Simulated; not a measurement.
**TiAl3: density, localisation and related maps**

```yaml
crystal:
  lattice:
    - [3.89876, 0.00000, 0.00000]
    - [0.00000, 3.89876, 0.00000]
    - [0.00000, 0.00000, 16.66208]
  atoms:
    - { symbol: Ti, position: [0.00000, 0.00000, 0.11904] }
    - { symbol: Ti, position: [0.50000, 0.50000, 0.61904] }
    - { symbol: Ti, position: [0.50000, 0.50000, 0.38096] }
    - { symbol: Ti, position: [0.00000, 0.00000, 0.88096] }
    - { symbol: Al, position: [0.00000, 0.50000, 0.00000] }
    - { symbol: Al, position: [0.50000, 0.00000, 0.50000] }
    - { symbol: Al, position: [0.50000, 0.00000, 0.00000] }
    - { symbol: Al, position: [0.00000, 0.50000, 0.50000] }
    - { symbol: Al, position: [0.00000, 0.50000, 0.25000] }
    - { symbol: Al, position: [0.50000, 0.00000, 0.75000] }
    - { symbol: Al, position: [0.50000, 0.50000, 0.12492] }
    - { symbol: Al, position: [0.00000, 0.00000, 0.62492] }
    - { symbol: Al, position: [0.50000, 0.00000, 0.25000] }
    - { symbol: Al, position: [0.00000, 0.50000, 0.75000] }
    - { symbol: Al, position: [0.00000, 0.00000, 0.37508] }
    - { symbol: Al, position: [0.50000, 0.50000, 0.87508] }
```

Space group I4/mmm; a generated structure, not necessarily the stable one; computed pressure about −2 GPa in this cell; computed without spin polarisation.

Theory: DFT r2SCAN, scalar-relativistic, plane waves, PAW.

In a PAW calculation such maps are meaningful between the atoms, not at the nuclei.

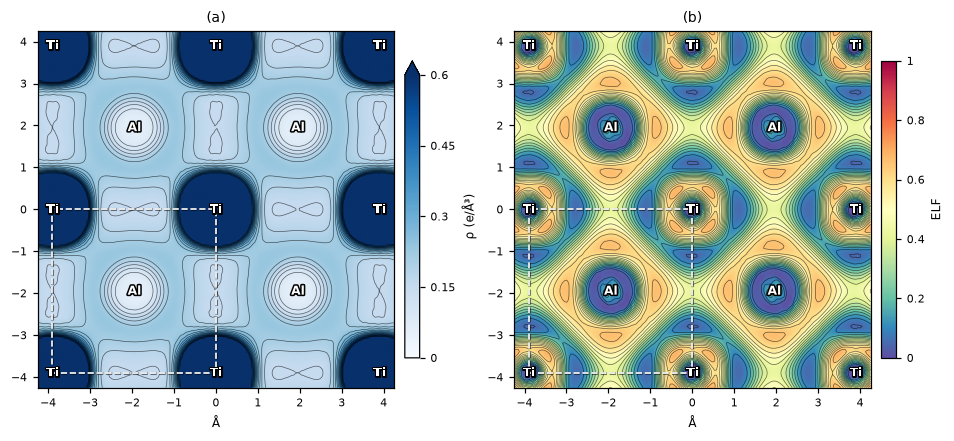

Figure 1. (a) valence charge density (pseudo); (b) electron localisation function on the (001) plane of the conventional cell.

**Interpret the plot.**

- The section cuts through Ti and Al sites.
- Ti–Al (2.76 Å): ρ at the midpoint is about 0.22 e/Å³; the ELF is about 0.40 at the midpoint.
- Between the atoms the lowest density in this plane is 0.15 e/Å³.
- The features right at Ti lie inside the PAW spheres, where the map follows smoothed inner orbitals and isn't to be read closely.

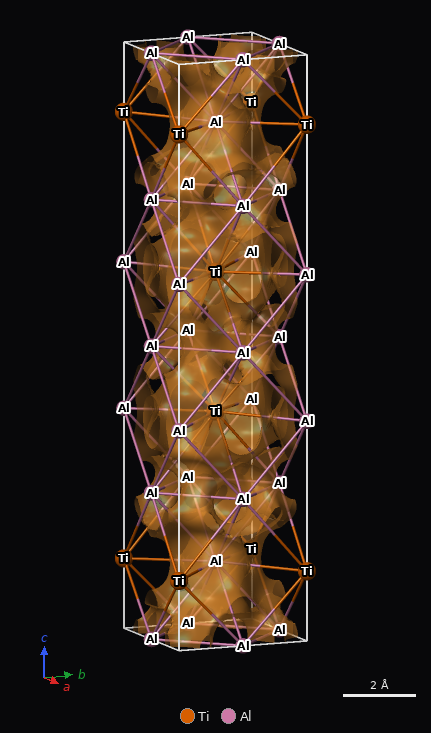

Figure 2. Isosurface of the ELF at 0.6 (orange), seen slightly off an axis. Core shells and regions of very low density are left out. Sticks mark near contacts.

**Describe the localisation domains.**

At this value the surface marks out one network that runs through the whole crystal, counted in one cell of 16 atoms. Any copies at cell faces, edges or corners count once. Along the contacts the grid gives the following. Al–Al (2.76 Å): the ELF peaks at about 0.70 between the atoms.

**Does the calculation make it a metal, or give it a gap?**

It is gapless in this calculation (a metal or semimetal).

**How much charge does the calculation move between the atoms?**

Electrons move from Ti towards Al. Bader charges: Ti +0.90 and Al −0.38 to −0.25 e.

The r2SCAN single point behind this (8 atoms in its input) needed 5.5 min of wall time on one thread of Arm Neoverse V2, with a peak memory of 1.6 GiB. Command: `dft run input.yaml --threads 1 --pin off --max-ram 2560MiB --backend cpu --events-out ev --progress --plain --runs-dir out`. The host was shared with other jobs. The program was a development build.
